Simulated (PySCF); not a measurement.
## Run report: C2H9NOSi2, NMR shielding calculation

C2H9NOSi2, computed with GIAO WP04/pcSseg-1 NMR shielding, non-relativistic, IEF-PCM acetone (PySCF 2.14.0).

The geometry comes from this level: GFN2-xTB. Figures and captions count atoms from 1; the log counts them from 0 in places.

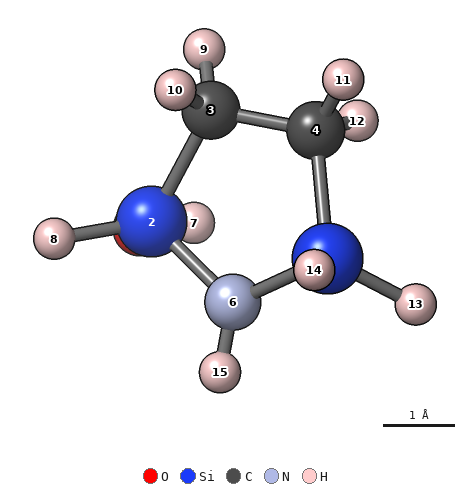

The structure (ball-and-stick view, seen at a tilt; atoms are numbered from 1 in the order of the input).

**Input**
```
{"job": {"xc": "WP04", "basis": "pcSseg-1", "solvent": "acetone", "kind": "nmr", "pop": false}, "charge": 0, "multiplicity": 1}
O      2.602161     0.560623     0.223135
Si     1.226291     0.272383    -0.599484
C     -0.296877     1.298612    -0.102434
C     -1.195638     0.478717     0.834206
Si    -1.077953    -1.354591     0.343782
N      0.541507    -1.286770    -0.258473
H      2.627350     0.501186     1.175082
H      1.692891     0.424045    -1.969487
H     -0.035479     2.254086     0.355829
H     -0.860638     1.539939    -1.004087
H     -2.216581     0.861190     0.818840
H     -0.842657     0.593946     1.861046
H     -1.148076    -2.276364     1.482959
H     -2.048275    -1.734526    -0.691692
H      1.027560    -2.124486    -0.525066
```

The first line tells a small driver script what to run in PySCF; the rest is the geometry in Å.

Machine: 1 CPU thread, shared host.

Launch command:
```bash
OMP_NUM_THREADS=1 python <driver script> task.json out
```

**Log**
```
coarse grid: 13152 points
cycle   1  E = -801.6023171292  dE =  6.429e-01  |g| = 1.302e+00  |ddm| = 3.613e+00
cycle   2  E = -801.0903696078  dE =  5.119e-01  |g| = 2.000e+00  |ddm| = 2.568e+00
cycle   3  E = -801.9169098917  dE = -8.265e-01  |g| = 1.529e-01  |ddm| = 1.891e+00
cycle   4  E = -801.9197588640  dE = -2.849e-03  |g| = 9.108e-02  |ddm| = 1.743e-01
cycle   5  E = -801.9218026217  dE = -2.044e-03  |g| = 1.228e-02  |ddm| = 8.035e-02
cycle   6  E = -801.9218321046  dE = -2.948e-05  |g| = 4.051e-03  |ddm| = 1.221e-02
cycle   7  E = -801.9218349445  dE = -2.840e-06  |g| = 1.348e-03  |ddm| = 3.639e-03
final grid: 116816 points
cycle   8  E = -801.9771873708  dE = -3.840e-05  |g| = 7.245e-03  |ddm| = 2.357e-02
cycle   9  E = -801.9771726188  dE =  1.475e-05  |g| = 1.058e-02  |ddm| = 1.488e-02
cycle  10  E = -801.9771999793  dE = -2.736e-05  |g| = 1.008e-03  |ddm| = 8.890e-03
cycle  11  E = -801.9772001280  dE = -1.487e-07  |g| = 3.668e-04  |ddm| = 8.984e-04
cycle  12  E = -801.9772001535  dE = -2.553e-08  |g| = 7.528e-05  |ddm| = 3.092e-04
cycle  13  E = -801.9772001546  dE = -1.089e-09  |g| = 1.933e-05  |ddm| = 8.274e-05
cycle  14  E = -801.9772001547  dE = -7.299e-11  |g| = 7.123e-06  |ddm| = 2.060e-05
```

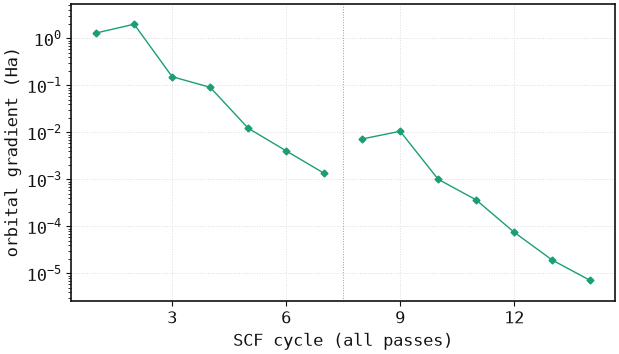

Convergence of the self-consistent field: orbital gradient against the SCF cycle. The dotted line marks the change from a coarse to the final integration grid. The first 7 cycles use a coarse grid, the final grid takes over at cycle 8, and the field converges after 14 cycles in all.

```
converged SCF energy = -801.9772001547

GIAO shielding tensors (ppm)
atom      isotropic    diamagn.    paramagn.     s11        s22        s33       span
  0 O      280.581     390.887    -110.306    250.125    285.177    306.441     56.316
  1 Si     360.155     882.101    -521.946    339.711    359.567    381.186     41.474
  2 C      163.574     256.640     -93.066    157.074    164.000    169.650     12.576
  3 C      166.729     253.977     -87.248    155.005    166.864    178.317     23.312
  4 Si     369.063     882.716    -513.653    338.052    357.444    411.693     73.641
  5 N      222.330     329.505    -107.175    184.459    230.978    251.553     67.094
  6 H       29.489      32.395      -2.906     21.680     24.926     41.861     20.181
  7 H       27.959      30.426      -2.467     23.977     25.824     34.076     10.100
  8 H       31.025      31.694      -0.669     26.594     28.731     37.751     11.157
  9 H       31.418      32.827      -1.409     26.909     29.210     38.135     11.226
 10 H       31.030      30.637       0.394     26.131     28.541     38.418     12.287
 11 H       31.055      32.798      -1.743     26.797     28.566     37.804     11.007
 12 H       27.847      30.249      -2.403     24.518     25.386     33.637      9.119
 13 H       27.973      30.537      -2.564     24.551     25.310     34.058      9.508
 14 H       31.031      31.626      -0.594     23.316     27.257     42.521     19.206
```

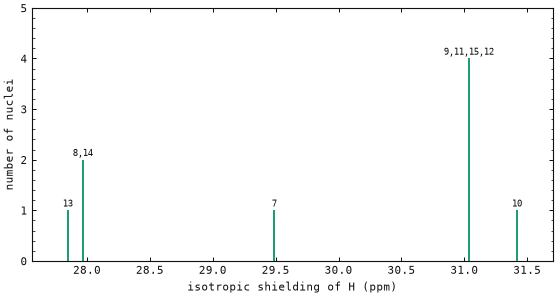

Isotropic shieldings of the hydrogen nuclei in this fixed geometry, labelled by atom number; shielding grows to the right, so chemical shift grows to the left. The least shielded is H13 (27.8 ppm), the most shielded H10 (31.4 ppm).

**Results in brief**

- outcome: converged
- total energy: −801.977200 hartree
- HOMO: −8.33 eV
- LUMO: −0.65 eV
- dipole moment: 1.72 D
- isotropic shielding, O: 280.6 ppm
- isotropic shielding, Si: 360.2 to 369.1 ppm
- isotropic shielding, C: 163.6 to 166.7 ppm
- isotropic shielding, N: 222.3 ppm
- isotropic shielding, H: 27.8 to 31.4 ppm
- wall time: 17 s
- peak memory: 0.92 GiB

Hardware used: one thread of Intel Xeon at 2.8 GHz. The machine was shared with other jobs.
